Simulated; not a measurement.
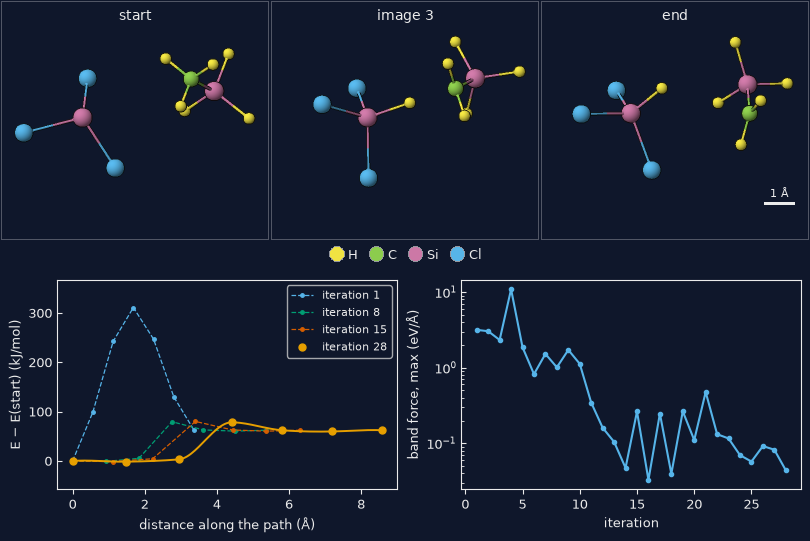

A search for the minimum-energy path of CH₆Cl₃Si₂ (multiplicity 2), made up of CH$_{6}$Si and SiCl₃ by the nudged elastic band. Images are numbered from 0 (start) to 6 (end). The plot follows the band through its iterations. Style: ball-and-stick. Shown from a free direction.

Theory: UKS PBE0-D4/def2-SVP.

Input
```yaml
crystal:
  periodic: [false, false, false]
  atoms:
    - {symbol: H, position_ang: [1.201863, -0.891964, -0.290186]}
    - {symbol: C, position_ang: [0.240790, -1.409908, -0.327833]}
    - {symbol: Si, position_ang: [-0.879431, -0.639954, -1.615020]}
    - {symbol: Si, position_ang: [0.897092, 1.544564, 2.078891]}
    - {symbol: Cl, position_ang: [1.523384, 2.761159, 3.595118]}
    - {symbol: Cl, position_ang: [-1.142783, 1.433802, 2.098185]}
    - {symbol: Cl, position_ang: [1.522753, 2.312731, 0.292165]}
    - {symbol: H, position_ang: [0.432915, -2.459359, -0.561913]}
    - {symbol: H, position_ang: [-0.217594, -1.364254, 0.662698]}
    - {symbol: H, position_ang: [-0.249680, -0.713551, -2.961349]}
    - {symbol: H, position_ang: [-1.149229, 0.787996, -1.302332]}
    - {symbol: H, position_ang: [-2.179981, -1.361263, -1.668624]}
basis:
  gaussian: {orbitals: def2-SVP}
magnetization: {spin_polarized: true, initial_magnetization: 1}
hamiltonian: {xc: pbe0, dispersion: d4}
neb:
  images: 5
  climbing: true
  max_iterations: 40
  initial_path: idpp
  final_atoms:
    - {symbol: H, position_ang: [1.288080, 0.562167, 0.546876]}
    - {symbol: C, position_ang: [-0.299635, -1.925211, -0.225117]}
    - {symbol: Si, position_ang: [-0.639526, -0.747113, -1.597409]}
    - {symbol: Si, position_ang: [0.751472, 1.625336, 1.407443]}
    - {symbol: Cl, position_ang: [2.147873, 2.140353, 2.788891]}
    - {symbol: Cl, position_ang: [-0.913465, 0.953933, 2.358597]}
    - {symbol: Cl, position_ang: [0.283461, 3.247925, 0.283542]}
    - {symbol: H, position_ang: [0.425618, -2.728022, -0.312406]}
    - {symbol: H, position_ang: [-0.836709, -1.894102, 0.717099]}
    - {symbol: H, position_ang: [0.621955, -0.404057, -2.308729]}
    - {symbol: H, position_ang: [-1.248895, 0.499418, -1.062363]}
    - {symbol: H, position_ang: [-1.580128, -1.330628, -2.596622]}
```

Command:
```bash
dft run in.yaml --threads 4 --pin off --events-out ev --progress --plain --max-ram 66560MiB --backend cpu
```

Q: Judge this run.

A: The run is converged, with reservations. The band converged in 28 iterations. The largest component of the band force went from 3.2 to 0.044 eV/Å. The climbing image converged on the top of the path. The largest force component is 0.36 eV/Å at the start and 0.33 eV/Å at the end; unless such forces sit on atoms held in place, that end is no minimum, and the barrier measured from it can be far off. The first iteration put the highest image at 311.3 kJ/mol. Relative to the start the highest point is image 3 at +78.4 kJ/mol and the end lies at +62.4 kJ/mol, but the profile dips to +59.8 kJ/mol at image 5 on the way, so an end point isn't at the bottom of its valley along this path.

Limits of the set-up: the start holds two separate molecules, 3.3 Å apart at their closest, whose relative position is a soft coordinate.

The run took roughly 40 core-minutes on a shared host.

Hardware: 4 threads of AMD EPYC 7R13. The machine was shared, and the program was a development build.
